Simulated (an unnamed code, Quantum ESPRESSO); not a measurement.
## OsO2 in the rutile structure: trends of the computed U

Linear response gives U from how a shell's filling answers a small shift of its potential. The runs below do this for OsO2 in the rutile structure.

Calculated with Quantum ESPRESSO 7.5; functionals named at each step; plane waves, U on orthogonalised atomic orbitals unless named otherwise, collinear spin, no spin–orbit coupling.

**1. Starting point**

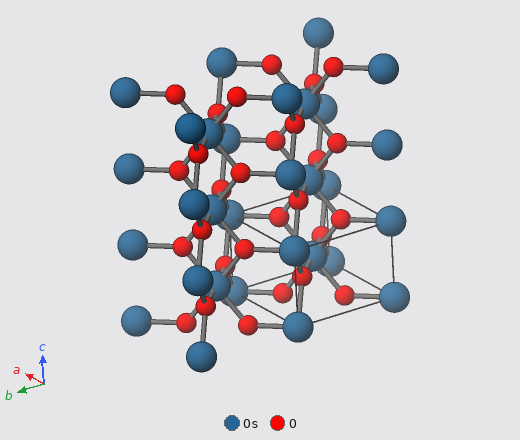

Start, viewed from a free direction; osmium blue, oxygen red. 1×2×3 cells are drawn. Some periodic images of atoms are drawn too.

This cell was built for the study (rutile prototype, lattice typed by the model), not taken from an experiment.

The parent cell was relaxed beforehand in the unnamed code under PBEsol, from parallel moments.

**2. The magnetic state**

The response depends on the magnetic state, so a state is chosen first, with a typed U.

2 starts were run under PBEsol with U = 1.35 eV on Os d, ortho-atomic projectors, Quantum ESPRESSO with GBRV potentials; the lowest per atom is taken, and its run is shown. Energies are taken at zero occupation width. All starts end non-magnetic.

Contents of pw.in:

```
&control
  calculation = 'scf'
  prefix = 'pw'
  outdir = './tmp/'
  pseudo_dir = './pseudo/'
  verbosity = 'low'
/
&system
  ibrav = 0
  nat = 6
  ntyp = 2
  ecutwfc = 45
  ecutrho = 360
  nbnd = 42
  occupations = 'smearing'
  smearing = 'fd'
  degauss = 0.00367493
  nspin = 2
  starting_magnetization(1) = 0.1250
/
&electrons
  conv_thr = 1.5e-08
  electron_maxstep = 120
  mixing_beta = 0.3
  mixing_mode = 'plain'
/
ATOMIC_SPECIES
  Os 190.2300 Os.upf
  O 15.9990 O.upf
CELL_PARAMETERS angstrom
  4.45653508 0.00000000 0.00000000
  0.00000000 4.45653508 0.00000000
  0.00000000 0.00000000 3.17945894
ATOMIC_POSITIONS crystal
  Os 0.00000000 0.00000000 0.00000000
  Os 0.50000000 0.50000000 0.50000000
  O 0.30872012 0.30872012 0.00000000
  O 0.69127988 0.69127988 0.00000000
  O 0.19127988 0.80872012 0.50000000
  O 0.80872012 0.19127988 0.50000000
K_POINTS automatic
  5 5 6 0 0 0
HUBBARD {ortho-atomic}
U Os-5d 1.35
```

Launch:

```console
$ OMP_NUM_THREADS=1 mpirun -n 8 pw.x -nk 8 -in pw.in > pw.out
```

Log:

```text
Program PWSCF v.7.5 starts
[...]
unit-cell volume          =     426.1323 (a.u.)^3
     number of atoms/cell      =            6
[...]
number of electrons       =        56.00
     number of Kohn-Sham states=           42
     kinetic-energy cutoff     =      45.0000  Ry
     charge density cutoff     =     360.0000  Ry
     scf convergence threshold =      1.5E-08
[...]
Exchange-correlation= SLA  PW   PSX  PSC
[...]
Hubbard projectors: ortho-atomic
     Hubbard parameters of DFT+U (Dudarev formulation) in eV:
[...]
atomic species   magnetization
[...]
16 Sym. Ops., with inversion, found ( 8 have fractional translation)
[...]
number of k points=    24  Fermi-Dirac smearing, width (Ry)=  0.0037
[...]
Number of occupied Hubbard levels =   11.0000
     Atomic wfc used for Hubbard projectors are orthogonalized
[...]
iteration #  1     ecut=    45.00 Ry     beta= 0.30
[...]
Number of occupied Hubbard levels =   10.7834
[...]
total energy              =    -525.37303783 Ry
     estimated scf accuracy    <       1.16630660 Ry
     total magnetization       =     3.62 Bohr mag/cell
     absolute magnetization    =     3.72 Bohr mag/cell
     iteration #  2     ecut=    45.00 Ry     beta= 0.30
[...]
total energy              =    -525.64523378 Ry
     estimated scf accuracy    <       0.14256458 Ry
[...]
28.2365  29.0045
          k = 0.0000 0.0000-0.7008 (  2188 PWs)   bands (ev):
[...]
k = 0.0000 0.2000-0.7008 (  2162 PWs)   bands (ev):
[...]
k = 0.0000 0.4000-0.7008 (  2164 PWs)   bands (ev):
[...]
[... cut ...]
[...]
------ SPIN DOWN ----------
[...]
k = 0.2000 0.4000-0.7008 (  2170 PWs)   bands (ev):
[...]
k = 0.4000 0.4000 0.2336 (  2197 PWs)   bands (ev):
[...]
k = 0.4000 0.4000 0.4672 (  2172 PWs)   bands (ev):
[...]
28.4139  29.0944
          k = 0.4000 0.4000-0.7008 (  2162 PWs)   bands (ev):
[...]
13.6204  13.7229  13.7493  14.2489  14.9631  15.5871  17.9847  18.4081
    19.4850  19.9694  23.6997  23.9656  24.8317  25.6399  26.2239  26.3799
    27.7548  28.3749
     the Fermi energy is    14.6608 ev
!    total energy              =    -525.70229720 Ry
     estimated scf accuracy    <       0.00000001 Ry
     smearing contrib. (-TS)   =      -0.00166192 Ry
     internal energy E=F+TS    =    -525.70063528 Ry
     The total energy is F=E-TS. E is the sum of the following terms:
     one-electron contribution =    -135.86652505 Ry
     hartree contribution      =      99.66504527 Ry
     xc contribution           =    -103.14879458 Ry
     ewald contribution        =    -386.53893601 Ry
     Hubbard energy            =       0.18857509 Ry
     total magnetization       =    -0.00 Bohr mag/cell
     absolute magnetization    =     0.00 Bohr mag/cell
     convergence has been achieved in  15 iterations
=------------------------------------------------------------------------------=
   JOB DONE.
=------------------------------------------------------------------------------=
```

It took 18 s on 8 MPI ranks of Arm Neoverse V2, shared host; peak memory 1.2 GiB.

```csv
start,atoms,final state,energy (meV an atom)
parallel ++,6,non-magnetic,0.0
compensated +−,6,non-magnetic,0.0
```

No atom keeps a moment above 0.05 μB.

**3. Reference state for the response (PBEsol, q = 0 alone, QE, GBRV)**

The response needs a tightly converged ground state with the Hubbard machinery on and a vanishing or chosen U.

The potential files are GBRV's for PBEsol; pw.x takes the functional from them.

Changes to pw.in since step 2:

```diff
@@ -13,3 +13,4 @@
   ecutrho = 360
-  nbnd = 42
+  nbnd = 40
+  force_symmorphic = .true.
   occupations = 'smearing'
@@ -17,7 +18,5 @@
   degauss = 0.00367493
-  nspin = 2
-  starting_magnetization(1) = 0.1250
 /
 &electrons
-  conv_thr = 1.5e-08
+  conv_thr = 1.5e-11
   electron_maxstep = 120
@@ -41,4 +40,4 @@
 K_POINTS automatic
-  5 5 6 0 0 0
+  4 4 6 0 0 0
 HUBBARD {ortho-atomic}
-U Os-5d 1.35
+U Os-5d 1e-08
```

Log:

```text
[banner, memory and clock lines left out]
Program PWSCF v.7.5 starts
[...]
unit-cell volume          =     426.1323 (a.u.)^3
     number of atoms/cell      =            6
[...]
number of electrons       =        56.00
     number of Kohn-Sham states=           40
     kinetic-energy cutoff     =      45.0000  Ry
     charge density cutoff     =     360.0000  Ry
     scf convergence threshold =      1.5E-11
[...]
Exchange-correlation= SLA  PW   PSX  PSC
[...]
Hubbard projectors: ortho-atomic
     Hubbard parameters of DFT+U (Dudarev formulation) in eV:
[...]
8 Sym. Ops., with inversion, found
[...]
number of k points=    28  Fermi-Dirac smearing, width (Ry)=  0.0037
[...]
Number of occupied Hubbard levels =   11.0000
     Atomic wfc used for Hubbard projectors are orthogonalized
[...]
iteration #  1     ecut=    45.00 Ry     beta= 0.30
[...]
Number of occupied Hubbard levels =   11.0340
[...]
total energy              =    -525.69434133 Ry
     estimated scf accuracy    <       0.97436131 Ry
     iteration #  2     ecut=    45.00 Ry     beta= 0.30
[...]
total energy              =    -525.89001079 Ry
     estimated scf accuracy    <       0.05551775 Ry
     iteration #  3     ecut=    45.00 Ry     beta= 0.30
[...]
total energy              =    -525.89230096 Ry
     estimated scf accuracy    <       0.01642633 Ry
[...]
k = 0.2500 0.2500 0.4672 (  2164 PWs)   bands (ev):
[...]
k = 0.2500 0.2500-0.7008 (  2172 PWs)   bands (ev):
[...]
k = 0.2500-0.5000 0.0000 (  2188 PWs)   bands (ev):
[...]
k = 0.2500-0.5000 0.2336 (  2180 PWs)   bands (ev):
[...]
k = 0.2500-0.5000 0.4672 (  2178 PWs)   bands (ev):
[...]
k = 0.2500-0.5000-0.7008 (  2168 PWs)   bands (ev):
[...]
k =-0.5000-0.5000 0.0000 (  2216 PWs)   bands (ev):
[...]
k =-0.5000-0.5000 0.2336 (  2180 PWs)   bands (ev):
[...]
k =-0.5000-0.5000 0.4672 (  2172 PWs)   bands (ev):
[...]
k =-0.5000-0.5000-0.7008 (  2168 PWs)   bands (ev):
[...]
k =-0.2500 0.2500 0.0000 (  2179 PWs)   bands (ev):
[...]
k =-0.2500 0.2500-0.2336 (  2182 PWs)   bands (ev):
[...]
k =-0.2500 0.2500-0.4672 (  2164 PWs)   bands (ev):
[...]
k =-0.2500 0.2500 0.7008 (  2172 PWs)   bands (ev):
[...]
13.5488  14.1899  14.2740  14.6282  15.2119  16.4298  17.3923  18.3002
    19.3545  20.4300  24.0086  24.1136  25.5375  26.3382  26.4534  26.5399
     the Fermi energy is    14.8666 ev
!    total energy              =    -525.89336714 Ry
     estimated scf accuracy    <          4.0E-12 Ry
     smearing contrib. (-TS)   =      -0.00200758 Ry
     internal energy E=F+TS    =    -525.89135956 Ry
     The total energy is F=E-TS. E is the sum of the following terms:
     one-electron contribution =    -135.80124029 Ry
     hartree contribution      =      99.58645746 Ry
     xc contribution           =    -103.13764072 Ry
     ewald contribution        =    -386.53893601 Ry
     Hubbard energy            =       0.00000000 Ry
     convergence has been achieved in  14 iterations
```

Wall time 9.8 s (8 MPI ranks); peak memory 0.83 GiB.

Numbers from this step:

```yaml
final_state: non-magnetic
```

**4. PBEsol, q = 0 alone, QE, GBRV**

The cheapest recipe shifts the site in the one cell. hp.x does this by perturbation theory on a saved ground state with a vanishing U.

Contents of hp.in:

```
&inputhp
  prefix = 'pw'
  outdir = './tmp/'
  nq1 = 1, nq2 = 1, nq3 = 1
  conv_thr_chi = 1.0e-06
  iverbosity = 2
/
```

Launch:

```console
$ OMP_NUM_THREADS=1 mpirun -n 8 hp.x -nk 8 -in hp.in > hp.out
```

Log:

```text
[banner, memory and clock lines left out]
Program HP v.7.5 starts
[...]
Calculation of Hubbard parameters using the HP code based on DFPT
[...]
Exchange-correlation= PBESOL
[...]
unit-cell volume          =      426.1323 (a.u.)^3
     number of atoms/cell      =             6
[...]
Input Hubbard parameters (in eV):
[...]
The grid of q-points ( 1, 1, 1)  (  1 q-points ) :
[...]
Calculation for q #   1 = (   0.0000000   0.0000000   0.0000000 )
[...]
G cutoff =  646.7481  (  49181 G-vectors)     FFT grid: ( 54, 54, 40)
     G cutoff =  323.3740  (  17405 G-vectors)  smooth grid: ( 36, 36, 25)
[...]
Atomic wfc used for the projector on the Hubbard manifold are orthogonalized
[...]
atom #  1   q point #   1   iter #   1
[...]
chi:   1  -0.8714551534
      chi:   2   0.5921658669
[...]
atom #  1   q point #   1   iter #   2
[...]
chi:   1   1.7434958984   residue:    2.6149510518
      chi:   2  -1.8456499573   residue:    2.4378158242
[...]
atom #  1   q point #   1   iter #   3
[...]
chi:   1  -0.1549888224   residue:    1.8984847207
      chi:   2   0.0432006366   residue:    1.8888505940
[...]
atom #  1   q point #   1   iter #   4
[...]
chi:   1  -0.1713059719   residue:    0.0163171496
      chi:   2   0.0363610017   residue:    0.0068396349
[...]
atom #  1   q point #   1   iter #   5
[...]
atom #  1   q point #   1   iter #   6
[...]
atom #  1   q point #   1   iter #  10
[...]
atom #  1   q point #   1   iter #  11
[...]
chi:   2   0.0383844482   residue:    0.0000298856
[...]
atom #  1   q point #   1   iter #  12
[...]
chi:   1  -0.1699730876   residue:    0.0000001393
      chi:   2   0.0383845121   residue:    0.0000000638
[...]
CONVERGENCE HAS BEEN REACHED
[...]
q #   1 =  0.000000000   0.000000000   0.000000000
     Post-processing calculation of Hubbard parameters ...
[...]
```

Elapsed: 43 s, on 8 MPI ranks; peak memory 0.86 GiB; 5.8 min of CPU time.

The response of each shell:

```csv
site,electrons,χ₀ (1/eV),χ (1/eV),U (eV)
Os (site 1 of hp.x),6.112,-0.8715,-0.1700,4.07
Os (site 2 of hp.x),6.112,-0.8715,-0.1700,4.07
```

For Os the on-site elements alone give 1/χ₀ − 1/χ = 4.74 eV, and the program reports 4.07 eV from the full matrices.

U on Os is 4.07 eV. All images of the site are shifted together here, so the value is not converged.

Spin is switched off in this run, so a non-magnetic state is imposed, not found.

**5. SCF at the computed U (PBEsol+U (4.07 eV, computed), QE, GBRV)**

A last run at the computed value shows what it does to the state.

Changes to pw.in since step 3:

```diff
@@ -14,3 +14,2 @@
   nbnd = 40
-  force_symmorphic = .true.
   occupations = 'smearing'
@@ -20,3 +19,3 @@
 &electrons
-  conv_thr = 1.5e-11
+  conv_thr = 1.5e-08
   electron_maxstep = 120
@@ -42,2 +41,2 @@
 HUBBARD {ortho-atomic}
-U Os-5d 1e-08
+U Os-5d 4.07
```

Launch:

```console
$ OMP_NUM_THREADS=1 mpirun -n 8 pw.x -nk 8 -in pw.in > pw.out
```

Log:

```text
[banner, memory and clock lines left out]
Program PWSCF v.7.5 starts
[...]
unit-cell volume          =     426.1323 (a.u.)^3
     number of atoms/cell      =            6
[...]
number of electrons       =        56.00
     number of Kohn-Sham states=           40
     kinetic-energy cutoff     =      45.0000  Ry
     charge density cutoff     =     360.0000  Ry
     scf convergence threshold =      1.5E-08
[...]
estimated scf accuracy    <          7.6E-09 Ry
     smearing contrib. (-TS)   =      -0.00080431 Ry
     internal energy E=F+TS    =    -525.33161789 Ry
     The total energy is F=E-TS. E is the sum of the following terms:
     one-electron contribution =    -135.96268419 Ry
     hartree contribution      =      99.81662616 Ry
     xc contribution           =    -103.17692801 Ry
     ewald contribution        =    -386.53893601 Ry
     Hubbard energy            =       0.53030416 Ry
     convergence has been achieved in  11 iterations
[key lines of the parts left out:]
!    total energy              =    -525.33242219 Ry
the Fermi energy is    14.3245 ev
```

Elapsed: 7.3 s, on 8 MPI ranks; peak memory 1.1 GiB.

Read from the output:

- final state: non-magnetic

**6. Reference state for the response (PBEsol, q-mesh 2×2×2, QE, GBRV)**

The response needs a tightly converged ground state with the Hubbard machinery on and a vanishing or chosen U.

Changes to pw.in since step 5:

```diff
@@ -14,2 +14,3 @@
   nbnd = 40
+  force_symmorphic = .true.
   occupations = 'smearing'
@@ -19,3 +20,3 @@
 &electrons
-  conv_thr = 1.5e-08
+  conv_thr = 1.5e-11
   electron_maxstep = 120
@@ -41,2 +42,2 @@
 HUBBARD {ortho-atomic}
-U Os-5d 4.07
+U Os-5d 1e-08
```

Log:

```text
[banner, memory and clock lines left out]
Program PWSCF v.7.5 starts
[...]
unit-cell volume          =     426.1323 (a.u.)^3
     number of atoms/cell      =            6
[...]
number of electrons       =        56.00
     number of Kohn-Sham states=           40
     kinetic-energy cutoff     =      45.0000  Ry
     charge density cutoff     =     360.0000  Ry
     scf convergence threshold =      1.5E-11
[...]
estimated scf accuracy    <          4.0E-12 Ry
     smearing contrib. (-TS)   =      -0.00200758 Ry
     internal energy E=F+TS    =    -525.89135956 Ry
     The total energy is F=E-TS. E is the sum of the following terms:
     one-electron contribution =    -135.80124029 Ry
     hartree contribution      =      99.58645746 Ry
     xc contribution           =    -103.13764072 Ry
     ewald contribution        =    -386.53893601 Ry
     Hubbard energy            =       0.00000000 Ry
     convergence has been achieved in  14 iterations
[key lines of the parts left out:]
!    total energy              =    -525.89336714 Ry
the Fermi energy is    14.8666 ev
```

Wall time 9.9 s (8 MPI ranks); peak memory 0.97 GiB.

Read from the output:

```
final state : non-magnetic
```

**7. PBEsol, q-mesh 2×2×2, QE, GBRV**

A mesh of wavevectors stands for a supercell in which the shifted site is farther from its images. hp.x does this by perturbation theory on a saved ground state with a vanishing U.

Contents of hp.in:

```
&inputhp
  prefix = 'pw'
  outdir = './tmp/'
  nq1 = 2, nq2 = 2, nq3 = 2
  conv_thr_chi = 1.0e-06
  iverbosity = 2
/
```

Launch:

```console
$ OMP_NUM_THREADS=1 mpirun -n 8 hp.x -nk 8 -in hp.in > hp.out
```

Log:

```text
[banner, memory and clock lines left out]
Program HP v.7.5 starts
[...]
Calculation of Hubbard parameters using the HP code based on DFPT
[...]
Exchange-correlation= PBESOL
[...]
unit-cell volume          =      426.1323 (a.u.)^3
     number of atoms/cell      =             6
[...]
Input Hubbard parameters (in eV):
[...]
The grid of q-points ( 2, 2, 2)  (  6 q-points ) :
[...]
Calculation for q #   1 = (   0.0000000   0.0000000   0.0000000 )
[...]
G cutoff =  646.7481  (  49181 G-vectors)     FFT grid: ( 54, 54, 40)
     G cutoff =  323.3740  (  17405 G-vectors)  smooth grid: ( 36, 36, 25)
[...]
Atomic wfc used for the projector on the Hubbard manifold are orthogonalized
[...]
atom #  1   q point #   1   iter #   1
[...]
chi:   1  -0.8714551534
      chi:   2   0.5921658669
[...]
atom #  1   q point #   1   iter #   2
[...]
chi:   1   1.7434958984   residue:    2.6149510518
      chi:   2  -1.8456499573   residue:    2.4378158242
[...]
atom #  1   q point #   1   iter #   3
[...]
chi:   1  -0.1549888224   residue:    1.8984847207
[...]
CONVERGENCE HAS BEEN REACHED
[...]
Calculation for q #   2 = (   0.0000000   0.0000000  -0.7008323 )
[...]
unit-cell volume          =     426.1323 (a.u.)^3
     number of atoms/cell      =            6
[...]
number of electrons       =        56.00
     number of Kohn-Sham states=           40
     kinetic-energy cutoff     =      45.0000  Ry
     charge density cutoff     =     360.0000  Ry
     Exchange-correlation= PBESOL
[...]
Hubbard projectors: ortho-atomic
     Hubbard parameters of DFT+U (Dudarev formulation) in eV:
[...]
8 Sym. Ops., with inversion, found
[...]
number of k points=    56  Fermi-Dirac smearing, width (Ry)=  0.0037
[...]
Number of occupied Hubbard levels =   12.2238
     Atomic wfc used for Hubbard projectors are orthogonalized
[...]
G cutoff =  646.7481  (  49181 G-vectors)     FFT grid: ( 54, 54, 40)
     G cutoff =  323.3740  (  17405 G-vectors)  smooth grid: ( 36, 36, 25)
[...]
Atomic wfc used for the projector on the Hubbard manifold are orthogonalized
[...]
chi:   1  -1.5003122575
      chi:   2  -0.0000000000
[...]
atom #  1   q point #   6   iter #  12
[...]
atom #  1   q point #   6   iter #  13
      chi:   1  -0.2082575891   residue:    0.0000001020
      chi:   2   0.0000000000   residue:    0.0000000000
[...]
CONVERGENCE HAS BEEN REACHED
[...]
q #   1 =  0.000000000   0.000000000   0.000000000
[...]
q #   2 =  0.000000000   0.000000000  -0.700832306
[...]
q #   3 =  0.000000000  -0.500000000   0.000000000
[...]
q #   4 =  0.000000000  -0.500000000  -0.700832306
[...]
q #   5 = -0.500000000  -0.500000000   0.000000000
[...]
q #   6 = -0.500000000  -0.500000000  -0.700832306
[...]
Post-processing calculation of Hubbard parameters ...
[...]
```

The job ended after 5.2 min (8 MPI ranks; peak memory 0.93 GiB).

The response of each shell:

```csv
site,electrons,χ₀ (1/eV),χ (1/eV),U (eV)
Os (site 1 of hp.x),6.112,-1.222,-0.1878,4.43
Os (site 2 of hp.x),6.112,-1.222,-0.1878,4.43
```

For Os the on-site elements alone give 1/χ₀ − 1/χ = 4.51 eV, and the program reports 4.43 eV from the full matrices.

U on Os is 4.43 eV here against 4.07 eV (+9 %) in the run that differs in the way the response is sampled alone (PBEsol, q = 0 alone, QE, GBRV), at 6.1 times its CPU time (pw.x runs counted).

Spin is switched off in this run, so a non-magnetic state is imposed, not found.

**8. SCF at the computed U (PBEsol+U (4.43 eV, computed), QE, GBRV)**

A last run at the computed value shows what it does to the state.

Changes to pw.in since step 6:

```diff
@@ -14,3 +14,2 @@
   nbnd = 40
-  force_symmorphic = .true.
   occupations = 'smearing'
@@ -20,3 +19,3 @@
 &electrons
-  conv_thr = 1.5e-11
+  conv_thr = 1.5e-08
   electron_maxstep = 120
@@ -42,2 +41,2 @@
 HUBBARD {ortho-atomic}
-U Os-5d 1e-08
+U Os-5d 4.43
```

Launch:

```console
$ OMP_NUM_THREADS=1 mpirun -n 8 pw.x -nk 8 -in pw.in > pw.out
```

Log:

```text
[banner, memory and clock lines left out]
Program PWSCF v.7.5 starts
[...]
unit-cell volume          =     426.1323 (a.u.)^3
     number of atoms/cell      =            6
[...]
number of electrons       =        56.00
     number of Kohn-Sham states=           40
     kinetic-energy cutoff     =      45.0000  Ry
     charge density cutoff     =     360.0000  Ry
     scf convergence threshold =      1.5E-08
[...]
estimated scf accuracy    <       0.00000001 Ry
     smearing contrib. (-TS)   =      -0.00068942 Ry
     internal energy E=F+TS    =    -525.28511681 Ry
     The total energy is F=E-TS. E is the sum of the following terms:
     one-electron contribution =    -135.96674611 Ry
     hartree contribution      =      99.83244474 Ry
     xc contribution           =    -103.18173419 Ry
     ewald contribution        =    -386.53893601 Ry
     Hubbard energy            =       0.56985477 Ry
     convergence has been achieved in  11 iterations
[key lines of the parts left out:]
!    total energy              =    -525.28580623 Ry
the Fermi energy is    14.2867 ev
```

Run time: 7.3 s. Hardware: 8 MPI ranks; peak memory 1.1 GiB; 58 s of CPU time.

Read from the output:

```yaml
final_state: non-magnetic
```

(Part 1 of 3 ends here.)

[Logs and program files are shortened in this print: banners, set-up blocks, solver, clock and traceback lines can be left out without a mark of their own.]

[Logs are printed without paths, hosts, clocks, repeated set-up lines and the standing remarks that a program may print on its own settings, such as how far it seeks lower states.]

[Hosts, paths, dates, database ids (printed as entryN), source tags and the programs' standing remarks are cut or masked in the printed files.]

[Where a cell is said to come from a database of computed structures, the database is the Materials Project.]
